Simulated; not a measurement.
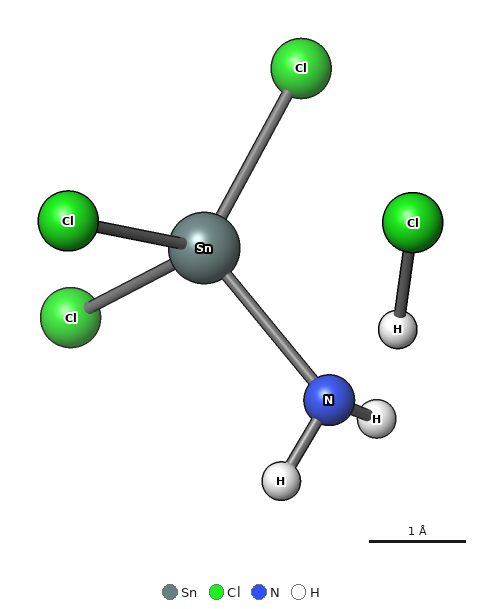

*The structure as given in the input (ball-and-stick view, seen at an oblique angle). Sticks mark near contacts.*

Bond lengths as drawn: Cl–H 1.41 Å, Cl–Sn 2.31 to 2.34 Å, H–N 1.02 Å and N–Sn 2.08 Å.

## Molecular dynamics, with input and output: SnNH$_{3}$Cl$_{4}$ (part 1 of 5)

- system: SnNH$_{3}$Cl$_{4}$
- method: RKS PBE0-D4/def2-SVP

It belongs to a series of runs on one base structure; here: dynamics from the highest image of the converged band.

The input:
```yaml
crystal:
  periodic: [false, false, false]
  atoms:
    - { symbol: Sn, position_ang: [-0.555501, 0.073634, -0.261688] }
    - { symbol: Cl, position_ang: [-0.121251, 1.043648, 2.643993] }
    - { symbol: Cl, position_ang: [1.440169, -1.035877, 0.103663] }
    - { symbol: Cl, position_ang: [-0.453144, 2.333457, -0.740859] }
    - { symbol: Cl, position_ang: [-1.383321, -0.884027, -2.231982] }
    - { symbol: "N", position_ang: [-2.020755, -0.406445, 1.137167] }
    - { symbol: H, position_ang: [-2.147865, -1.41914, 1.20163] }
    - { symbol: H, position_ang: [-2.922309, -0.000555, 0.875651] }
    - { symbol: H, position_ang: [-1.234723, 0.295304, 2.213726] }
basis:
  gaussian: { orbitals: def2-SVP }
hamiltonian:
  xc: pbe0
  dispersion: d4
md:
  timestep: 0.5
  n_steps: 200
  ensemble: nve
  temperature: 300.0
  initial_velocities: maxwell_boltzmann
  seed: 2289
```

Launch command:
```bash
dft run input.yaml --threads 4 --pin off --max-ram 5120MiB --backend cpu --events-out ev --progress --plain --runs-dir out
```

What the program printed:
```
Engine: dft, aarch64-unknown-linux-gnu
Functional definition: PBE0
  parameter a = 0.25
  parameter kappa = 0.804
  parameter beta = 0.06672455060314922
  exchange = (1 - a)*pbe_x(kappa = kappa, mu = beta*pi^2/3) + a*exact_x
  correlation = pbe_c(beta = beta)
1368 factors; integrals over basis functions are off by at most 4.9e-4 eV
mean field evaluation 1: about -57424.9857 eV, gradient 4.8e1 eV
mean field evaluation 2: about -57417.8524 eV, gradient 7.2e1 eV
mean field evaluation 4: about -57429.9742 eV, gradient 3.3e0 eV
mean field evaluation 8: about -57430.0612 eV, gradient 6.5e-2 eV
mean field evaluation 16: about -57430.0612 eV, gradient 6.7e-5 eV
mean field -57430.06122747 eV, -2110.5158226159 hartree, gradient 6.7e-5 eV, S^2 0.000000; 0 other end points of the search recorded, 0 dependent functions left out
the calculation of the forces begins
reference -57430.06125484 eV, -2110.5158236216 hartree; 50, 50 occupied and 77, 77 virtual orbitals, 1368 factors
md step     0: t =     0.00 fs  T =   300.0 K  F+E_penalty+E_count = -57430.38232265 eV  E_kin = 0.271446 eV  conserved = -57430.11087665 eV  (26 SCF iters)
these checks for a lower state are left out or cut short: starts, cluster_reference, orbital_swaps, neighbouring_geometries, increment
1368 factors; integrals over basis functions are off by at most 4.8e-4 eV
mean field -57430.05537627 eV, -2110.5156075884 hartree, gradient 8.7e-6 eV, S^2 0.000000; 0 other end points of the search recorded, 0 dependent functions left out
the calculation of the forces begins
reference -57430.05540358 eV, -2110.5156085919 hartree; 50, 50 occupied and 77, 77 virtual orbitals, 1368 factors
md step     1: t =     0.50 fs  T =   293.9 K  F+E_penalty+E_count = -57430.37671222 eV  E_kin = 0.265966 eV  conserved = -57430.11074584 eV  (32 SCF iters)
[... from here on the SCF iterations and repeated set-up lines of each step are left out, up to the last step ...]
md step     2: t =     1.00 fs  T =   278.1 K  F+E_penalty+E_count = -57430.36200619 eV  E_kin = 0.251667 eV  conserved = -57430.11033967 eV  (32 SCF iters)
md step     3: t =     1.50 fs  T =   259.3 K  F+E_penalty+E_count = -57430.34446212 eV  E_kin = 0.234620 eV  conserved = -57430.10984191 eV  (32 SCF iters)
md step     4: t =     2.00 fs  T =   245.4 K  F+E_penalty+E_count = -57430.33159779 eV  E_kin = 0.222051 eV  conserved = -57430.10954657 eV  (32 SCF iters)
md step     5: t =     2.50 fs  T =   241.1 K  F+E_penalty+E_count = -57430.32782875 eV  E_kin = 0.218185 eV  conserved = -57430.10964328 eV  (32 SCF iters)
md step     6: t =     3.00 fs  T =   245.0 K  F+E_penalty+E_count = -57430.33170857 eV  E_kin = 0.221657 eV  conserved = -57430.11005193 eV  (32 SCF iters)
md step     7: t =     3.50 fs  T =   250.4 K  F+E_penalty+E_count = -57430.33708701 eV  E_kin = 0.226591 eV  conserved = -57430.11049555 eV  (32 SCF iters)
md step     8: t =     4.00 fs  T =   250.3 K  F+E_penalty+E_count = -57430.33717233 eV  E_kin = 0.226447 eV  conserved = -57430.11072574 eV  (32 SCF iters)
md step     9: t =     4.50 fs  T =   240.5 K  F+E_penalty+E_count = -57430.32829536 eV  E_kin = 0.217628 eV  conserved = -57430.11066740 eV  (33 SCF iters)
md step    10: t =     5.00 fs  T =   221.9 K  F+E_penalty+E_count = -57430.31118579 eV  E_kin = 0.200787 eV  conserved = -57430.11039899 eV  (32 SCF iters)
md step    11: t =     5.50 fs  T =   198.8 K  F+E_penalty+E_count = -57430.28989778 eV  E_kin = 0.179840 eV  conserved = -57430.11005802 eV  (32 SCF iters)
md step    12: t =     6.00 fs  T =   176.8 K  F+E_penalty+E_count = -57430.26972895 eV  E_kin = 0.159962 eV  conserved = -57430.10976655 eV  (26 SCF iters)
md step    13: t =     6.50 fs  T =   161.0 K  F+E_penalty+E_count = -57430.25528121 eV  E_kin = 0.145678 eV  conserved = -57430.10960333 eV  (24 SCF iters)
md step    14: t =     7.00 fs  T =   154.2 K  F+E_penalty+E_count = -57430.24915105 eV  E_kin = 0.139545 eV  conserved = -57430.10960620 eV  (24 SCF iters)
md step    15: t =     7.50 fs  T =   156.4 K  F+E_penalty+E_count = -57430.25129057 eV  E_kin = 0.141514 eV  conserved = -57430.10977688 eV  (24 SCF iters)
md step    16: t =     8.00 fs  T =   164.6 K  F+E_penalty+E_count = -57430.25898575 eV  E_kin = 0.148905 eV  conserved = -57430.11008039 eV  (25 SCF iters)
md step    17: t =     8.50 fs  T =   173.6 K  F+E_penalty+E_count = -57430.26747319 eV  E_kin = 0.157038 eV  conserved = -57430.11043523 eV  (27 SCF iters)
md step    18: t =     9.00 fs  T =   177.5 K  F+E_penalty+E_count = -57430.27129785 eV  E_kin = 0.160586 eV  conserved = -57430.11071229 eV  (32 SCF iters)
md step    19: t =     9.50 fs  T =   172.0 K  F+E_penalty+E_count = -57430.26637258 eV  E_kin = 0.155608 eV  conserved = -57430.11076435 eV  (32 SCF iters)
md step    20: t =    10.00 fs  T =   156.6 K  F+E_penalty+E_count = -57430.25220761 eV  E_kin = 0.141701 eV  conserved = -57430.11050659 eV  (32 SCF iters)
md step    21: t =    10.50 fs  T =   136.0 K  F+E_penalty+E_count = -57430.23305689 eV  E_kin = 0.123038 eV  conserved = -57430.11001920 eV  (25 SCF iters)
md step    22: t =    11.00 fs  T =   118.2 K  F+E_penalty+E_count = -57430.21653151 eV  E_kin = 0.106966 eV  conserved = -57430.10956587 eV  (25 SCF iters)
md step    23: t =    11.50 fs  T =   110.7 K  F+E_penalty+E_count = -57430.20956670 eV  E_kin = 0.100130 eV  conserved = -57430.10943720 eV  (24 SCF iters)
md step    24: t =    12.00 fs  T =   115.4 K  F+E_penalty+E_count = -57430.21411938 eV  E_kin = 0.104406 eV  conserved = -57430.10971371 eV  (24 SCF iters)
md step    25: t =    12.50 fs  T =   128.0 K  F+E_penalty+E_count = -57430.22598064 eV  E_kin = 0.115784 eV  conserved = -57430.11019713 eV  (25 SCF iters)
md step    26: t =    13.00 fs  T =   140.5 K  F+E_penalty+E_count = -57430.23767654 eV  E_kin = 0.127088 eV  conserved = -57430.11058805 eV  (32 SCF iters)
md step    27: t =    13.50 fs  T =   146.2 K  F+E_penalty+E_count = -57430.24295614 eV  E_kin = 0.132251 eV  conserved = -57430.11070563 eV  (32 SCF iters)
md step    28: t =    14.00 fs  T =   142.7 K  F+E_penalty+E_count = -57430.23965657 eV  E_kin = 0.129103 eV  conserved = -57430.11055360 eV  (33 SCF iters)
md step    29: t =    14.50 fs  T =   132.2 K  F+E_penalty+E_count = -57430.22982940 eV  E_kin = 0.119581 eV  conserved = -57430.11024797 eV  (33 SCF iters)
md step    30: t =    15.00 fs  T =   119.5 K  F+E_penalty+E_count = -57430.21806347 eV  E_kin = 0.108140 eV  conserved = -57430.10992310 eV  (25 SCF iters)
md step    31: t =    15.50 fs  T =   110.2 K  F+E_penalty+E_count = -57430.20939615 eV  E_kin = 0.099715 eV  conserved = -57430.10968128 eV  (25 SCF iters)
md step    32: t =    16.00 fs  T =   108.4 K  F+E_penalty+E_count = -57430.20764465 eV  E_kin = 0.098062 eV  conserved = -57430.10958282 eV  (24 SCF iters)
md step    33: t =    16.50 fs  T =   115.8 K  F+E_penalty+E_count = -57430.21438603 eV  E_kin = 0.104735 eV  conserved = -57430.10965135 eV  (25 SCF iters)
md step    34: t =    17.00 fs  T =   131.2 K  F+E_penalty+E_count = -57430.22855471 eV  E_kin = 0.118679 eV  conserved = -57430.10987572 eV  (25 SCF iters)
md step    35: t =    17.50 fs  T =   150.8 K  F+E_penalty+E_count = -57430.24664073 eV  E_kin = 0.136436 eV  conserved = -57430.11020430 eV  (25 SCF iters)
md step    36: t =    18.00 fs  T =   169.1 K  F+E_penalty+E_count = -57430.26356651 eV  E_kin = 0.153029 eV  conserved = -57430.11053727 eV  (32 SCF iters)
md step    37: t =    18.50 fs  T =   180.8 K  F+E_penalty+E_count = -57430.27431277 eV  E_kin = 0.163577 eV  conserved = -57430.11073607 eV  (27 SCF iters)
md step    38: t =    19.00 fs  T =   182.8 K  F+E_penalty+E_count = -57430.27607496 eV  E_kin = 0.165401 eV  conserved = -57430.11067404 eV  (32 SCF iters)
md step    39: t =    19.50 fs  T =   176.6 K  F+E_penalty+E_count = -57430.27011506 eV  E_kin = 0.159784 eV  conserved = -57430.11033068 eV  (32 SCF iters)
md step    40: t =    20.00 fs  T =   168.0 K  F+E_penalty+E_count = -57430.26190899 eV  E_kin = 0.152043 eV  conserved = -57430.10986587 eV  (32 SCF iters)
md step    41: t =    20.50 fs  T =   164.7 K  F+E_penalty+E_count = -57430.25860537 eV  E_kin = 0.149041 eV  conserved = -57430.10956476 eV  (25 SCF iters)
md step    42: t =    21.00 fs  T =   171.4 K  F+E_penalty+E_count = -57430.26474792 eV  E_kin = 0.155115 eV  conserved = -57430.10963298 eV  (24 SCF iters)
md step    43: t =    21.50 fs  T =   187.0 K  F+E_penalty+E_count = -57430.27925991 eV  E_kin = 0.169239 eV  conserved = -57430.11002066 eV  (32 SCF iters)
md step    44: t =    22.00 fs  T =   205.2 K  F+E_penalty+E_count = -57430.29617328 eV  E_kin = 0.185701 eV  conserved = -57430.11047229 eV  (31 SCF iters)
md step    45: t =    22.50 fs  T =   218.5 K  F+E_penalty+E_count = -57430.30840756 eV  E_kin = 0.197667 eV  conserved = -57430.11074014 eV  (31 SCF iters)
md step    46: t =    23.00 fs  T =   221.9 K  F+E_penalty+E_count = -57430.31155315 eV  E_kin = 0.200818 eV  conserved = -57430.11073537 eV  (32 SCF iters)
md step    47: t =    23.50 fs  T =   215.4 K  F+E_penalty+E_count = -57430.30538037 eV  E_kin = 0.194861 eV  conserved = -57430.11051889 eV  (31 SCF iters)
md step    48: t =    24.00 fs  T =   202.1 K  F+E_penalty+E_count = -57430.29305237 eV  E_kin = 0.182839 eV  conserved = -57430.11021299 eV  (31 SCF iters)
md step    49: t =    24.50 fs  T =   187.2 K  F+E_penalty+E_count = -57430.27928447 eV  E_kin = 0.169355 eV  conserved = -57430.10992949 eV  (31 SCF iters)
md step    50: t =    25.00 fs  T =   175.5 K  F+E_penalty+E_count = -57430.26855884 eV  E_kin = 0.158815 eV  conserved = -57430.10974380 eV  (31 SCF iters)
md step    51: t =    25.50 fs  T =   170.4 K  F+E_penalty+E_count = -57430.26386520 eV  E_kin = 0.154169 eV  conserved = -57430.10969572 eV  (25 SCF iters)
md step    52: t =    26.00 fs  T =   172.6 K  F+E_penalty+E_count = -57430.26601208 eV  E_kin = 0.156216 eV  conserved = -57430.10979583 eV  (25 SCF iters)
md step    53: t =    26.50 fs  T =   180.6 K  F+E_penalty+E_count = -57430.27344668 eV  E_kin = 0.163422 eV  conserved = -57430.11002457 eV  (33 SCF iters)
md step    54: t =    27.00 fs  T =   190.4 K  F+E_penalty+E_count = -57430.28259902 eV  E_kin = 0.172274 eV  conserved = -57430.11032499 eV  (32 SCF iters)
md step    55: t =    27.50 fs  T =   197.0 K  F+E_penalty+E_count = -57430.28883935 eV  E_kin = 0.178241 eV  conserved = -57430.11059834 eV  (27 SCF iters)
md step    56: t =    28.00 fs  T =   196.0 K  F+E_penalty+E_count = -57430.28806628 eV  E_kin = 0.177345 eV  conserved = -57430.11072148 eV  (32 SCF iters)
md step    57: t =    28.50 fs  T =   185.7 K  F+E_penalty+E_count = -57430.27860211 eV  E_kin = 0.168001 eV  conserved = -57430.11060144 eV  (32 SCF iters)
md step    58: t =    29.00 fs  T =   168.3 K  F+E_penalty+E_count = -57430.26252815 eV  E_kin = 0.152272 eV  conserved = -57430.11025576 eV  (32 SCF iters)
md step    59: t =    29.50 fs  T =   149.7 K  F+E_penalty+E_count = -57430.24529192 eV  E_kin = 0.135440 eV  conserved = -57430.10985216 eV  (32 SCF iters)
md step    60: t =    30.00 fs  T =   136.5 K  F+E_penalty+E_count = -57430.23310720 eV  E_kin = 0.123480 eV  conserved = -57430.10962732 eV  (25 SCF iters)
md step    61: t =    30.50 fs  T =   132.3 K  F+E_penalty+E_count = -57430.22941524 eV  E_kin = 0.119702 eV  conserved = -57430.10971290 eV  (25 SCF iters)
md step    62: t =    31.00 fs  T =   135.8 K  F+E_penalty+E_count = -57430.23293328 eV  E_kin = 0.122903 eV  conserved = -57430.11002998 eV  (25 SCF iters)
md step    63: t =    31.50 fs  T =   141.9 K  F+E_penalty+E_count = -57430.23879105 eV  E_kin = 0.128425 eV  conserved = -57430.11036641 eV  (32 SCF iters)
md step    64: t =    32.00 fs  T =   144.9 K  F+E_penalty+E_count = -57430.24167715 eV  E_kin = 0.131133 eV  conserved = -57430.11054424 eV  (32 SCF iters)
md step    65: t =    32.50 fs  T =   141.5 K  F+E_penalty+E_count = -57430.23858171 eV  E_kin = 0.128068 eV  conserved = -57430.11051370 eV  (32 SCF iters)
md step    66: t =    33.00 fs  T =   131.9 K  F+E_penalty+E_count = -57430.22969071 eV  E_kin = 0.119361 eV  conserved = -57430.11032973 eV  (32 SCF iters)
md step    67: t =    33.50 fs  T =   118.9 K  F+E_penalty+E_count = -57430.21765828 eV  E_kin = 0.107574 eV  conserved = -57430.11008405 eV  (25 SCF iters)
md step    68: t =    34.00 fs  T =   106.5 K  F+E_penalty+E_count = -57430.20621963 eV  E_kin = 0.096361 eV  conserved = -57430.10985848 eV  (25 SCF iters)
md step    69: t =    34.50 fs  T =    98.6 K  F+E_penalty+E_count = -57430.19888202 eV  E_kin = 0.089172 eV  conserved = -57430.10971033 eV  (24 SCF iters)
md step    70: t =    35.00 fs  T =    97.6 K  F+E_penalty+E_count = -57430.19797075 eV  E_kin = 0.088297 eV  conserved = -57430.10967404 eV  (24 SCF iters)
md step    71: t =    35.50 fs  T =   104.2 K  F+E_penalty+E_count = -57430.20404883 eV  E_kin = 0.094286 eV  conserved = -57430.10976304 eV  (24 SCF iters)
md step    72: t =    36.00 fs  T =   116.9 K  F+E_penalty+E_count = -57430.21570195 eV  E_kin = 0.105736 eV  conserved = -57430.10996589 eV  (24 SCF iters)
md step    73: t =    36.50 fs  T =   132.1 K  F+E_penalty+E_count = -57430.22975304 eV  E_kin = 0.119516 eV  conserved = -57430.11023718 eV  (25 SCF iters)
md step    74: t =    37.00 fs  T =   145.4 K  F+E_penalty+E_count = -57430.24202514 eV  E_kin = 0.131532 eV  conserved = -57430.11049293 eV  (25 SCF iters)
md step    75: t =    37.50 fs  T =   152.6 K  F+E_penalty+E_count = -57430.24869186 eV  E_kin = 0.138069 eV  conserved = -57430.11062325 eV  (28 SCF iters)
md step    76: t =    38.00 fs  T =   151.9 K  F+E_penalty+E_count = -57430.24796187 eV  E_kin = 0.137422 eV  conserved = -57430.11054010 eV  (32 SCF iters)
md step    77: t =    38.50 fs  T =   144.9 K  F+E_penalty+E_count = -57430.24134876 eV  E_kin = 0.131101 eV  conserved = -57430.11024810 eV  (32 SCF iters)
md step    78: t =    39.00 fs  T =   136.6 K  F+E_penalty+E_count = -57430.23347512 eV  E_kin = 0.123587 eV  conserved = -57430.10988814 eV  (25 SCF iters)
md step    79: t =    39.50 fs  T =   132.8 K  F+E_penalty+E_count = -57430.22987283 eV  E_kin = 0.120197 eV  conserved = -57430.10967543 eV  (25 SCF iters)
md step    80: t =    40.00 fs  T =   137.1 K  F+E_penalty+E_count = -57430.23376631 eV  E_kin = 0.124021 eV  conserved = -57430.10974507 eV  (24 SCF iters)
md step    81: t =    40.50 fs  T =   148.1 K  F+E_penalty+E_count = -57430.24408822 eV  E_kin = 0.134046 eV  conserved = -57430.11004193 eV  (25 SCF iters)
md step    82: t =    41.00 fs  T =   161.3 K  F+E_penalty+E_count = -57430.25627958 eV  E_kin = 0.145904 eV  conserved = -57430.11037566 eV  (32 SCF iters)
md step    83: t =    41.50 fs  T =   170.8 K  F+E_penalty+E_count = -57430.26511213 eV  E_kin = 0.154539 eV  conserved = -57430.11057347 eV  (32 SCF iters)
md step    84: t =    42.00 fs  T =   173.3 K  F+E_penalty+E_count = -57430.26733820 eV  E_kin = 0.156761 eV  conserved = -57430.11057706 eV  (32 SCF iters)
md step    85: t =    42.50 fs  T =   168.3 K  F+E_penalty+E_count = -57430.26269403 eV  E_kin = 0.152265 eV  conserved = -57430.11042874 eV  (32 SCF iters)
md step    86: t =    43.00 fs  T =   158.2 K  F+E_penalty+E_count = -57430.25335533 eV  E_kin = 0.143146 eV  conserved = -57430.11020899 eV  (32 SCF iters)
md step    87: t =    43.50 fs  T =   146.7 K  F+E_penalty+E_count = -57430.24272235 eV  E_kin = 0.132731 eV  conserved = -57430.10999175 eV  (25 SCF iters)
md step    88: t =    44.00 fs  T =   137.5 K  F+E_penalty+E_count = -57430.23422953 eV  E_kin = 0.124397 eV  conserved = -57430.10983203 eV  (24 SCF iters)
md step    89: t =    44.50 fs  T =   133.3 K  F+E_penalty+E_count = -57430.23042501 eV  E_kin = 0.120657 eV  conserved = -57430.10976815 eV  (25 SCF iters)
md step    90: t =    45.00 fs  T =   135.4 K  F+E_penalty+E_count = -57430.23233160 eV  E_kin = 0.122510 eV  conserved = -57430.10982114 eV  (25 SCF iters)
md step    91: t =    45.50 fs  T =   142.7 K  F+E_penalty+E_count = -57430.23911167 eV  E_kin = 0.129124 eV  conserved = -57430.10998793 eV  (25 SCF iters)
md step    92: t =    46.00 fs  T =   152.4 K  F+E_penalty+E_count = -57430.24815234 eV  E_kin = 0.137923 eV  conserved = -57430.11022891 eV  (25 SCF iters)
md step    93: t =    46.50 fs  T =   160.6 K  F+E_penalty+E_count = -57430.25573961 eV  E_kin = 0.145278 eV  conserved = -57430.11046188 eV  (32 SCF iters)
md step    94: t =    47.00 fs  T =   163.3 K  F+E_penalty+E_count = -57430.25837587 eV  E_kin = 0.147798 eV  conserved = -57430.11057814 eV  (32 SCF iters)
md step    95: t =    47.50 fs  T =   159.1 K  F+E_penalty+E_count = -57430.25444440 eV  E_kin = 0.143950 eV  conserved = -57430.11049413 eV  (28 SCF iters)
md step    96: t =    48.00 fs  T =   149.4 K  F+E_penalty+E_count = -57430.24541123 eV  E_kin = 0.135188 eV  conserved = -57430.11022368 eV  (33 SCF iters)
md step    97: t =    48.50 fs  T =   138.8 K  F+E_penalty+E_count = -57430.23551771 eV  E_kin = 0.125609 eV  conserved = -57430.10990868 eV  (32 SCF iters)
md step    98: t =    49.00 fs  T =   132.5 K  F+E_penalty+E_count = -57430.22959623 eV  E_kin = 0.119852 eV  conserved = -57430.10974382 eV  (25 SCF iters)
md step    99: t =    49.50 fs  T =   133.0 K  F+E_penalty+E_count = -57430.23017801 eV  E_kin = 0.120350 eV  conserved = -57430.10982757 eV  (25 SCF iters)
md step   100: t =    50.00 fs  T =   139.2 K  F+E_penalty+E_count = -57430.23603064 eV  E_kin = 0.125944 eV  conserved = -57430.11008662 eV  (32 SCF iters)
md step   101: t =    50.50 fs  T =   146.8 K  F+E_penalty+E_count = -57430.24320787 eV  E_kin = 0.132856 eV  conserved = -57430.11035192 eV  (32 SCF iters)
md step   102: t =    51.00 fs  T =   151.5 K  F+E_penalty+E_count = -57430.24754622 eV  E_kin = 0.137052 eV  conserved = -57430.11049439 eV  (32 SCF iters)
md step   103: t =    51.50 fs  T =   150.5 K  F+E_penalty+E_count = -57430.24666818 eV  E_kin = 0.136185 eV  conserved = -57430.11048345 eV  (32 SCF iters)
md step   104: t =    52.00 fs  T =   143.9 K  F+E_penalty+E_count = -57430.24056136 eV  E_kin = 0.130205 eV  conserved = -57430.11035654 eV  (33 SCF iters)
md step   105: t =    52.50 fs  T =   133.6 K  F+E_penalty+E_count = -57430.23108399 eV  E_kin = 0.120913 eV  conserved = -57430.11017091 eV  (32 SCF iters)
md step   106: t =    53.00 fs  T =   122.8 K  F+E_penalty+E_count = -57430.22108700 eV  E_kin = 0.111106 eV  conserved = -57430.10998147 eV  (25 SCF iters)
md step   107: t =    53.50 fs  T =   114.6 K  F+E_penalty+E_count = -57430.21352049 eV  E_kin = 0.103682 eV  conserved = -57430.10983867 eV  (25 SCF iters)
md step   108: t =    54.00 fs  T =   111.4 K  F+E_penalty+E_count = -57430.21060505 eV  E_kin = 0.100818 eV  conserved = -57430.10978667 eV  (25 SCF iters)
md step   109: t =    54.50 fs  T =   114.1 K  F+E_penalty+E_count = -57430.21312901 eV  E_kin = 0.103276 eV  conserved = -57430.10985273 eV  (26 SCF iters)
md step   110: t =    55.00 fs  T =   121.6 K  F+E_penalty+E_count = -57430.22003849 eV  E_kin = 0.110006 eV  conserved = -57430.11003232 eV  (25 SCF iters)
md step   111: t =    55.50 fs  T =   130.7 K  F+E_penalty+E_count = -57430.22854968 eV  E_kin = 0.118273 eV  conserved = -57430.11027620 eV  (25 SCF iters)
```

The PBE0-D4/def2-SVP dynamics run behind this (9 atoms in its input) took 9.1 min on 4 threads of Arm Neoverse V1, with a peak memory of 0.39 GiB. The host was shared with other jobs. The program was a development build.
